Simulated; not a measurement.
# Geometry relaxation of Si4NH12ClO3 (part 3 of 3)

Si4NH12ClO3; RKS PBE0-D4/def2-SVP. The input holds or restrains some coordinates.

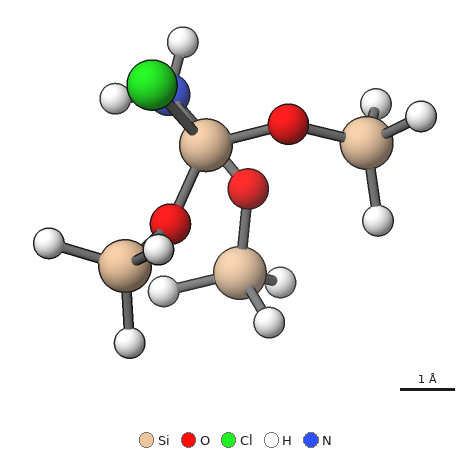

**Figure 1.** The geometry at step 26 of the log (ball-and-stick view, seen at a tilt).

Trajectory as extended XYZ, continued
```
21
Properties=species:S:1:pos:R:3:forces:R:3 step=20 energy=-51821.72553
Si    0.6354    0.1970    0.9131   -0.0625  -0.0105  -0.2057
O     0.5587    0.2182   -1.2327    0.0210   0.0308   0.2187
Si   -0.7940    0.5251   -2.1541   -0.0434  -0.0040  -0.0380
O    -0.9468    0.6361    0.8512    0.0470  -0.0239   0.0123
Si   -2.3191    0.5272    1.8072   -0.0466   0.0651  -0.0501
O     1.1155   -1.3571    0.7663    0.0261  -0.0031  -0.0066
Si    1.1914   -2.4123   -0.5416    0.0120   0.0079   0.0133
Cl    1.0350    0.5024    2.9646    0.0049   0.0074  -0.0061
H     1.4110    1.0386   -0.8315   -0.0741  -0.0622  -0.0958
N     1.8290    1.4330    0.2580    0.0873  -0.0167   0.1143
H    -1.2547    1.9439   -1.9885    0.0115  -0.0375   0.0012
H    -0.4689    0.3147   -3.6004    0.0123   0.0133   0.0182
H    -1.9112   -0.3981   -1.7902    0.0216   0.0207   0.0111
H    -2.0360   -0.2294    3.0574   -0.0155  -0.0142  -0.0057
H    -2.7785    1.9096    2.1273    0.0144  -0.0186   0.0146
H    -3.3664   -0.1700    1.0046    0.0301   0.0157   0.0312
H     1.4899   -3.7420    0.0667    0.0012   0.0018  -0.0014
H     2.3055   -2.0557   -1.4636   -0.0005   0.0054  -0.0055
H    -0.1073   -2.5083   -1.2645    0.0025  -0.0044  -0.0030
H     2.7912    1.2297    0.5339   -0.0206   0.0265  -0.0323
H     1.6203    2.3971    0.5169   -0.0288   0.0007   0.0156
21
Properties=species:S:1:pos:R:3:forces:R:3 step=21 energy=-51821.73131
Si    0.6315    0.1851    0.9164   -0.0163  -0.0193  -0.2019
O     0.5502    0.2081   -1.2292    0.0358   0.0294   0.2107
Si   -0.8006    0.5096   -2.1549   -0.0186  -0.0091  -0.0121
O    -0.9503    0.6200    0.8550    0.0159   0.0003  -0.0002
Si   -2.3250    0.5534    1.8100   -0.0180   0.0154  -0.0075
O     1.1221   -1.3655    0.7666    0.0207   0.0028  -0.0107
Si    1.2143   -2.4113   -0.5478    0.0044   0.0007   0.0076
Cl    1.0331    0.4901    2.9675   -0.0113   0.0065  -0.0010
H     1.3987    1.0326   -0.8284   -0.0708  -0.0630  -0.0921
N     1.8183    1.4271    0.2604    0.0553   0.0124   0.0855
H    -1.2708    1.9232   -1.9845    0.0034  -0.0104  -0.0001
H    -0.4664    0.3086   -3.5996    0.0057   0.0062   0.0042
H    -1.9117   -0.4200   -1.7942    0.0028   0.0032   0.0044
H    -2.0784   -0.2533    3.0370   -0.0106  -0.0034  -0.0047
H    -2.7225    1.9432    2.1737    0.0131  -0.0024   0.0071
H    -3.4001   -0.0768    0.9915    0.0097   0.0188   0.0115
H     1.5317   -3.7398    0.0537    0.0052   0.0021  -0.0022
H     2.3227   -2.0334   -1.4687   -0.0006   0.0025   0.0008
H    -0.0827   -2.5241   -1.2714    0.0018  -0.0027  -0.0039
H     2.7845    1.2340    0.5272   -0.0097   0.0120  -0.0104
H     1.6011    2.3893    0.5198   -0.0177  -0.0020   0.0149
21
Properties=species:S:1:pos:R:3:forces:R:3 step=23 energy=-51821.74067
Si    0.6158    0.1408    0.9173   -0.0130   0.0004  -0.1926
O     0.5348    0.1776   -1.2281    0.0528   0.0261   0.2112
Si   -0.8185    0.4582   -2.1577   -0.0030  -0.0270   0.0282
O    -0.9715    0.5487    0.8496   -0.1442   0.0269   0.0024
Si   -2.3330    0.6353    1.8267   -0.0494   0.0161   0.0540
O     1.1528   -1.3932    0.7580    0.0127   0.0144  -0.0271
Si    1.2953   -2.4122   -0.5745   -0.0252  -0.0080  -0.0019
Cl    0.9868    0.4466    2.9748   -0.0053  -0.0067   0.0033
H     1.3604    1.0205   -0.8180   -0.0626  -0.0641  -0.1041
N     1.7724    1.4170    0.2730    0.0204   0.0495   0.0870
H    -1.3146    1.8610   -1.9780    0.0031   0.0063  -0.0128
H    -0.4752    0.2665   -3.6008    0.0059   0.0172  -0.0079
H    -1.9139   -0.4905   -1.8036   -0.0108  -0.0143   0.0054
H    -2.2118   -0.3162    2.9779   -0.0324   0.1270  -0.1153
H    -2.4965    2.0483    2.3223    0.0227  -0.2660  -0.0896
H    -3.5087    0.2461    0.9740    0.2018   0.1111   0.1310
H     1.6625   -3.7376    0.0071    0.0180   0.0200  -0.0043
H     2.3887   -1.9710   -1.4868   -0.0066  -0.0115   0.0238
H     0.0063   -2.5707   -1.3051    0.0113   0.0043   0.0004
H     2.7461    1.2553    0.5316   -0.0048   0.0005   0.0049
H     1.5218    2.3695    0.5403    0.0085  -0.0222   0.0040
21
Properties=species:S:1:pos:R:3:forces:R:3 step=24 energy=-51821.74548
Si    0.6119    0.1406    0.9162    0.0094   0.0145  -0.1999
O     0.5329    0.1757   -1.2293    0.0393   0.0115   0.2289
Si   -0.8216    0.4487   -2.1588    0.0139   0.0307  -0.0032
O    -0.9743    0.5525    0.8506   -0.0608  -0.0184  -0.0492
Si   -2.3295    0.6347    1.8313   -0.0951   0.0949   0.0641
O     1.1476   -1.3935    0.7567   -0.0026   0.0123  -0.0107
Si    1.2954   -2.4121   -0.5749    0.0367  -0.0077  -0.0010
Cl    0.9847    0.4451    2.9735   -0.0072  -0.0077   0.0094
H     1.3565    1.0207   -0.8191   -0.0541  -0.0636  -0.1003
N     1.7686    1.4168    0.2720    0.0172   0.0336   0.0844
H    -1.3231    1.8496   -1.9817   -0.0145   0.0051   0.0117
H    -0.4708    0.2771   -3.6028   -0.0046  -0.0218  -0.0053
H    -1.9112   -0.5081   -1.8080   -0.0030  -0.0125  -0.0048
H    -2.2213   -0.3255    2.9732   -0.0285   0.0718  -0.1085
H    -2.4812    2.0374    2.3416    0.0294  -0.1616  -0.0337
H    -3.5085    0.2948    0.9705    0.1421   0.0220   0.1014
H     1.6772   -3.7323    0.0084   -0.0174   0.0051  -0.0024
H     2.3950   -1.9708   -1.4792   -0.0165   0.0047   0.0033
H     0.0103   -2.5739   -1.3111    0.0124  -0.0052   0.0072
H     2.7417    1.2531    0.5315    0.0019   0.0017   0.0000
H     1.5197    2.3692    0.5397    0.0019  -0.0092   0.0086
21
Properties=species:S:1:pos:R:3:forces:R:3 step=26 energy=-51821.70822 accepted=F
Si    0.5565    0.1253    0.8833    0.0802  -0.1980   0.3801
O     0.5160    0.1504   -1.2634    0.1114   0.1851   0.7265
Si   -0.8306    0.4091   -2.2119    0.0257  -0.0141   0.0138
O    -1.0444    0.5101    0.8197    0.5402  -0.0211  -0.3424
Si   -2.3233    0.7000    1.8737   -0.0084  -0.0052   0.3431
O     1.1489   -1.3983    0.7374   -0.1452   0.3563   0.0571
Si    1.3613   -2.4227   -0.5774   -0.0356  -0.1228  -0.0304
Cl    0.9297    0.4488    2.9668   -0.1912  -0.1293  -0.2391
H     1.2899    0.9977   -0.7698    0.2073   0.2485  -0.5777
N     1.7158    1.4291    0.3024   -0.2509  -0.1965  -0.3200
H    -1.3810    1.7881   -2.0116    0.0004  -0.0009   0.0022
H    -0.4457    0.2700   -3.6508   -0.0009   0.0041   0.0068
H    -1.8878   -0.5949   -1.8994   -0.0248  -0.0052  -0.0017
H    -2.3010   -0.4171    2.8590   -0.1246   0.0233   0.0147
H    -2.2369    2.0137    2.5824    0.0134  -0.0547  -0.0585
H    -3.5521    0.6651    1.0420   -0.0795  -0.0179  -0.0291
H     1.7537   -3.7292    0.0286    0.0185   0.0126   0.0037
H     2.4681   -1.9687   -1.4651   -0.0030   0.0403   0.0115
H     0.1007   -2.6350   -1.3412   -0.0022   0.0247  -0.0140
H     2.6966    1.2749    0.5373   -0.0649  -0.0897   0.0329
H     1.4652    2.3836    0.5580   -0.0662  -0.0395   0.0205
21
Properties=species:S:1:pos:R:3:forces:R:3 step=27 energy=-51821.76106
Si    0.5810    0.1356    0.8969   -0.0208   0.0175  -0.2993
O     0.5347    0.1665   -1.2496    0.0351   0.0216   0.2716
Si   -0.8238    0.4205   -2.1801   -0.0053  -0.0051  -0.0032
O    -1.0139    0.5167    0.7986   -0.0138  -0.0057   0.0088
Si   -2.3085    0.6660    1.8566   -0.0163  -0.0010  -0.0138
O     1.1523   -1.3860    0.7549    0.0105  -0.0248  -0.0239
Si    1.3336   -2.4144   -0.5654   -0.0013   0.0069   0.0040
Cl    0.8951    0.4447    2.9630    0.0101   0.0208   0.0412
H     1.3402    1.0225   -0.8269   -0.0713  -0.0748  -0.1225
N     1.7324    1.4247    0.2693    0.0369   0.0350   0.1317
H    -1.3610    1.8065   -1.9880   -0.0013  -0.0033  -0.0020
H    -0.4639    0.2665   -3.6244    0.0006   0.0010  -0.0012
H    -1.8904   -0.5690   -1.8476    0.0023  -0.0012  -0.0031
H    -2.3048   -0.4259    2.8694    0.0094   0.0027  -0.0085
H    -2.2633    1.9968    2.5270    0.0059  -0.0036   0.0053
H    -3.5351    0.5674    1.0159    0.0151   0.0197   0.0111
H     1.7226   -3.7244    0.0339    0.0030  -0.0010   0.0000
H     2.4344   -1.9595   -1.4598    0.0031  -0.0006   0.0002
H     0.0607   -2.6000   -1.3158    0.0039  -0.0037   0.0000
H     2.7042    1.2693    0.5395   -0.0027   0.0008  -0.0029
H     1.4735    2.3754    0.5329   -0.0033  -0.0013   0.0067
21
Properties=species:S:1:pos:R:3:forces:R:3 step=28 energy=-51821.76346
Si    0.5710    0.1329    0.8941    0.0028   0.0176  -0.2946
O     0.5313    0.1629   -1.2525    0.0216   0.0228   0.2751
Si   -0.8256    0.4078   -2.1883   -0.0001  -0.0024   0.0004
O    -1.0247    0.5102    0.7920   -0.0061   0.0000   0.0023
Si   -2.3053    0.6778    1.8649   -0.0286   0.0191   0.0129
O     1.1505   -1.3862    0.7527   -0.0035   0.0044   0.0069
Si    1.3455   -2.4143   -0.5655    0.0016   0.0019   0.0046
Cl    0.8782    0.4509    2.9629    0.0051  -0.0069   0.0076
H     1.3316    1.0222   -0.8265   -0.0649  -0.0701  -0.1278
N     1.7209    1.4253    0.2704    0.0316   0.0290   0.1189
H    -1.3770    1.7880   -1.9943    0.0003  -0.0042  -0.0023
H    -0.4579    0.2621   -3.6316    0.0011   0.0003   0.0013
H    -1.8842   -0.5928   -1.8639    0.0038  -0.0010  -0.0018
H    -2.3339   -0.4547    2.8343   -0.0121   0.0308  -0.0249
H    -2.1996    1.9806    2.5881   -0.0067  -0.0521  -0.0269
H    -3.5407    0.6648    1.0270    0.0529   0.0097   0.0438
H     1.7417   -3.7207    0.0370    0.0036   0.0000  -0.0006
H     2.4475   -1.9520   -1.4549    0.0008   0.0005   0.0002
H     0.0778   -2.6115   -1.3216    0.0024   0.0008  -0.0017
H     2.6926    1.2711    0.5412   -0.0021   0.0012  -0.0020
H     1.4601    2.3754    0.5343   -0.0035  -0.0012   0.0084
21
Properties=species:S:1:pos:R:3:forces:R:3 step=30 energy=-51821.76522
Si    0.5577    0.1261    0.8910    0.0137   0.0106  -0.2715
O     0.5235    0.1588   -1.2557    0.0192   0.0259   0.2984
Si   -0.8288    0.3892   -2.2019    0.0054   0.0024   0.0061
O    -1.0386    0.5038    0.7892    0.0047  -0.0027   0.0097
Si   -2.3020    0.6994    1.8795   -0.0014   0.0261   0.0215
O     1.1437   -1.3907    0.7496   -0.0131   0.0088  -0.0041
Si    1.3640   -2.4121   -0.5699    0.0028  -0.0024   0.0098
Cl    0.8631    0.4367    2.9636   -0.0027  -0.0082  -0.0178
H     1.3163    1.0226   -0.8245   -0.0573  -0.0617  -0.1389
N     1.7048    1.4237    0.2733    0.0140   0.0249   0.1182
H    -1.4016    1.7603   -2.0072   -0.0003  -0.0017  -0.0015
H    -0.4460    0.2556   -3.6424   -0.0017  -0.0035   0.0018
H    -1.8751   -0.6278   -1.8890    0.0028  -0.0019  -0.0027
H    -2.3785   -0.4612    2.8115   -0.0133   0.0182  -0.0236
H    -2.1286    1.9682    2.6468   -0.0086  -0.0327  -0.0279
H    -3.5411    0.7787    1.0535    0.0349  -0.0064   0.0245
H     1.7694   -3.7157    0.0325    0.0031  -0.0009   0.0006
H     2.4712   -1.9347   -1.4450   -0.0039   0.0035  -0.0016
H     0.1071   -2.6226   -1.3400    0.0031   0.0042  -0.0033
H     2.6774    1.2702    0.5412   -0.0002  -0.0024   0.0004
H     1.4419    2.3713    0.5440   -0.0011  -0.0002   0.0019
21
Properties=species:S:1:pos:R:3:forces:R:3 step=31 energy=-51821.76578
Si    0.5526    0.1189    0.8938    0.0115   0.0185  -0.2951
O     0.5184    0.1572   -1.2528    0.0159   0.0278   0.2874
Si   -0.8314    0.3781   -2.2047    0.0089  -0.0078   0.0043
O    -1.0423    0.5020    0.7936    0.0097  -0.0084   0.0188
Si   -2.2998    0.7163    1.8876    0.0274  -0.0083  -0.0316
O     1.1373   -1.3978    0.7469   -0.0120   0.0029  -0.0002
Si    1.3732   -2.4093   -0.5776    0.0053   0.0117   0.0007
Cl    0.8607    0.4217    2.9665   -0.0029  -0.0072  -0.0057
H     1.3083    1.0231   -0.8208   -0.0615  -0.0665  -0.1296
N     1.6973    1.4198    0.2786    0.0216   0.0312   0.1270
H    -1.4154    1.7447   -2.0140   -0.0005  -0.0003   0.0000
H    -0.4422    0.2441   -3.6434    0.0011   0.0022  -0.0016
H    -1.8702   -0.6480   -1.8970   -0.0034   0.0001   0.0047
H    -2.4021   -0.4465    2.8102    0.0024  -0.0103   0.0198
H    -2.1051    1.9785    2.6534    0.0023   0.0164   0.0166
H    -3.5345    0.8171    1.0644   -0.0293   0.0073  -0.0178
H     1.7864   -3.7133    0.0189    0.0001   0.0011  -0.0016
H     2.4805   -1.9153   -1.4438   -0.0007  -0.0034   0.0036
H     0.1237   -2.6228   -1.3587    0.0006  -0.0035   0.0025
H     2.6706    1.2659    0.5434    0.0016  -0.0004  -0.0002
H     1.4339    2.3655    0.5557    0.0019  -0.0032  -0.0019
```

This output came from the following input.

Input file
```yaml
crystal:
  periodic: [false, false, false]
  atoms:
    - {symbol: Si, position_ang: [0.865900, 0.316000, 1.002000]}
    - {symbol: O, position_ang: [0.267000, 0.667100, -1.029900]}
    - {symbol: Si, position_ang: [-0.736900, 0.566400, -2.268200]}
    - {symbol: O, position_ang: [-0.611600, 0.762100, 1.438800]}
    - {symbol: Si, position_ang: [-2.174200, 0.306100, 1.544000]}
    - {symbol: O, position_ang: [1.184900, -1.192900, 0.566900]}
    - {symbol: Si, position_ang: [0.699400, -2.548400, -0.204600]}
    - {symbol: Cl, position_ang: [1.803300, 0.307400, 2.830600]}
    - {symbol: H, position_ang: [1.178700, 1.470400, -0.740200]}
    - {symbol: N, position_ang: [1.859000, 1.677200, 0.265600]}
    - {symbol: H, position_ang: [-1.712600, 1.664200, -2.206700]}
    - {symbol: H, position_ang: [0.084100, 0.704200, -3.479600]}
    - {symbol: H, position_ang: [-1.429700, -0.727100, -2.261600]}
    - {symbol: H, position_ang: [-2.226500, -0.916000, 2.349300]}
    - {symbol: H, position_ang: [-2.745700, 1.468300, 2.220000]}
    - {symbol: H, position_ang: [-2.706800, 0.083500, 0.203300]}
    - {symbol: H, position_ang: [1.559800, -3.546900, 0.426900]}
    - {symbol: H, position_ang: [0.978100, -2.376100, -1.627300]}
    - {symbol: H, position_ang: [-0.721700, -2.756000, 0.074300]}
    - {symbol: H, position_ang: [2.851200, 1.491300, 0.188000]}
    - {symbol: H, position_ang: [1.734300, 2.579100, 0.708500]}
basis:
  gaussian: {orbitals: def2-SVP}
hamiltonian: {xc: pbe0, dispersion: d4}
relax: {f_tol: 0.04, max_steps: 150, escape_saddle: false, constraints: [{distance: [0, 9]}, {distance: [1, 8]}, {distance: [0, 1]}, {distance: [8, 9]}]}
```

Command:
```bash
dft run in.yaml --threads 4 --pin off --events-out ev --progress --plain --max-ram 46080MiB --backend cuda --devices 0, --max-vram 37GiB
```

Results in brief

| quantity | value |
| --- | --- |
| outcome | converged under the restraints of the input |
| total energy | −51821.7658 eV |
| mean-field energy | −51821.0961 eV |
| dispersion energy | −0.6698 eV |
| SCF solution under orbital rotations | stable |
| largest force (length of the vector) at the end, held atoms and coordinates included | 0.296 eV/Å |
| dipole moment | 3.17 D |
| hardware | 4 CPU threads and a GPU, shared host |
| wall time | 100 s (CPU time 2.1 min) |
| peak memory | 1 GiB |

Hardware used: one NVIDIA H100 GPU, with 4 threads of AMD EPYC 7R13. The machine and GPU were shared, and the program was a development build.
